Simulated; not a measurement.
# 2H-ScCl₂ bilayer: how its atoms lie

2H-ScCl₂ bilayer; a = 3.302 Å in the plane. This is the relaxed structure, by RPBE with D3(BJ) dispersion.

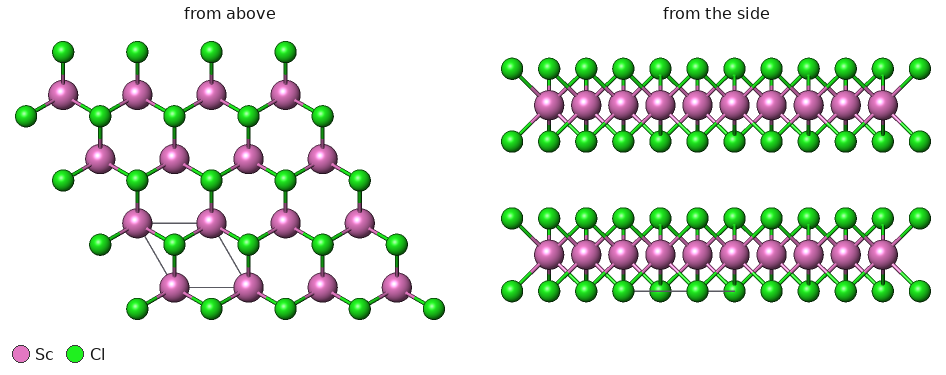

Two layers lie on one another. The gap between them, from the highest nuclei of one to the lowest of the next, measures 3.42 Å, and no bonds cross it. Atoms on its two sides lie straight above one another. Around each Sc lie six Cl, at the corners of a trigonal prism, 2.50 Å away. Seen from above, the lower neighbours of Sc hide right under the upper ones, as in any trigonal prism that stands upright.

Measured cost: 5.2 min on 2 threads of Arm Neoverse N1, shared host (cell relaxation, RPBE-D3(BJ), ScCl2, 6 atoms, k-mesh 12×12×1, cutoff 420 eV).
